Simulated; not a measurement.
C2H3AlF2

Input

```
basis:
  gaussian: {orbitals: def2-TZVPD}
crystal:
  periodic: [false, false, false]
  atoms:
    - {symbol: C, position_ang: [-0.054741, 0.210951, 1.534330]}
    - {symbol: C, position_ang: [-0.984415, -0.450008, 2.188456]}
    - {symbol: Al, position_ang: [-1.094564, 0.891853, 0.017926]}
    - {symbol: F, position_ang: [-2.256258, -0.389023, 1.591214]}
    - {symbol: F, position_ang: [-1.720749, 2.440728, 0.141090]}
    - {symbol: H, position_ang: [0.965661, 0.234892, 1.907969]}
    - {symbol: H, position_ang: [-1.037991, -1.049435, 3.094484]}
    - {symbol: H, position_ang: [-1.264290, 0.140882, -1.356327]}
hamiltonian: {xc: pbe0}
output: {forces: true, orbitals: {seedname: orbitals}}
```

Command:

```sh
dft run input.yaml --threads 1 --pin off --max-ram 2610MiB --events-out events.jsonl --progress --plain --runs-dir runs
```

Geometry: PBE0-D3(BJ)/pcseg-1.

Computed with isolated molecule in a Gaussian basis; Kohn-Sham density functional theory, functional PBE0.

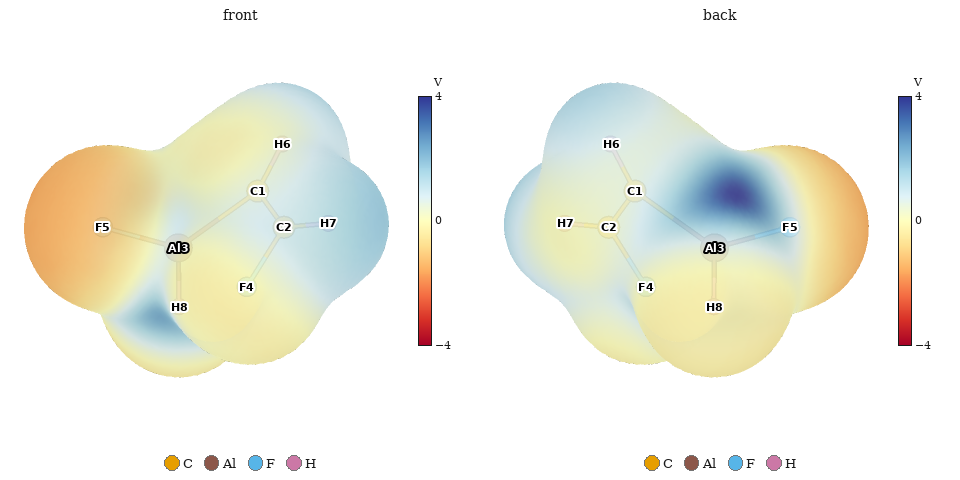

Figure 1. The molecular electrostatic potential painted on the density surface at 0.002 e/bohr³, seen from the front and from behind; the colour scale runs from red (negative) to blue (positive).

Question: Where is the surface potential most negative and most positive?

Answer: The most negative region (about −1.5 V) lies over F5, the most positive (about +3.6 V) over Al3.

Question: What dipole moment does the calculation give?

Answer: Its dipole moment is 3.08 D.

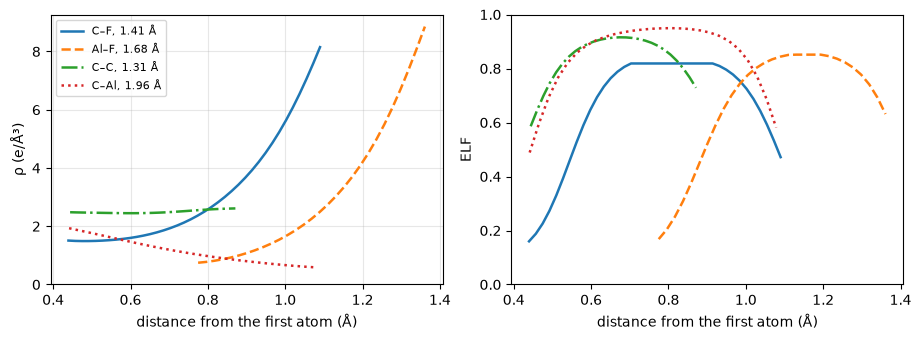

Figure 2. Total electron density and ELF along straight lines between neighbouring atoms. The curves leave out the atomic cores.

Question: What can be read from the curves?

Answer: C–F (1.41 Å): ρ at the midpoint is about 1.9 e/Å³, with its minimum of 1.5 e/Å³ about 0.5 Å from C; the ELF peaks at about 0.80 between the atoms: a shared but strongly polarised pair.
Al–F (1.68 Å): ρ is about 0.86 e/Å³ halfway; the ELF peaks at about 0.85 in the valence shell of F, 0.5 Å from its nucleus, and is about 0.30 at the midpoint.
C–C (1.31 Å): the density is about 2.5 e/Å³ at the midpoint; the ELF peaks at about 0.90 between the atoms: a multiple bond.
C–Al (1.96 Å): ρ at the midpoint is about 0.69 e/Å³; the ELF peaks at about 0.95 between the atoms (a polar covalent bond).

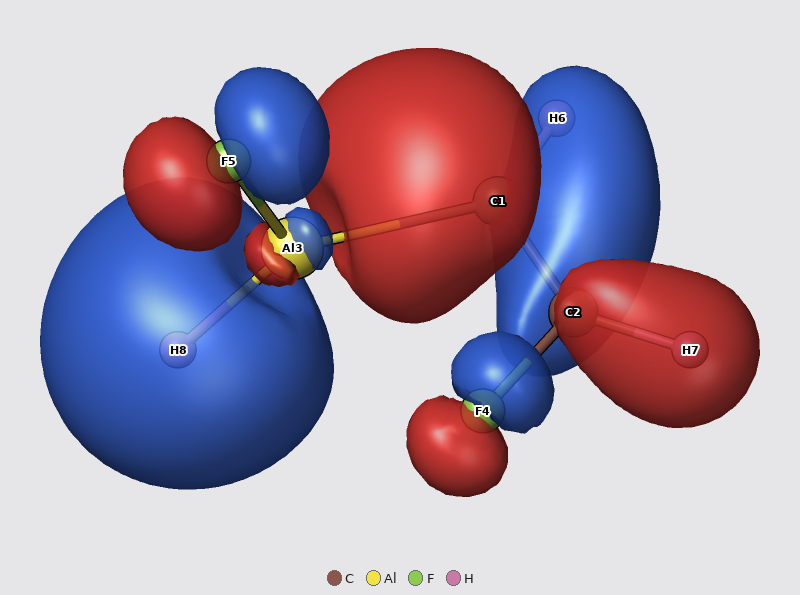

Figure 3. The HOMO−1 at ±0.08 Å⁻³ᐟ² (blue and red are the two phases), seen at a tilt.

Question: Where does this orbital lie, and at what energy?

Answer: It lies mainly on C1 (about 30 %), H8 (about 25 %), Al3 (about 25 %), C2 (about 10 %) and F5 (about 5 %). Its energy is −8.73 eV.

Run time: the run behind this (8 atoms in its input) took 8.1 s on one thread of Intel Xeon 6975P-C (Granite Rapids). The host was shared, so the time is rough. The program was a development build.
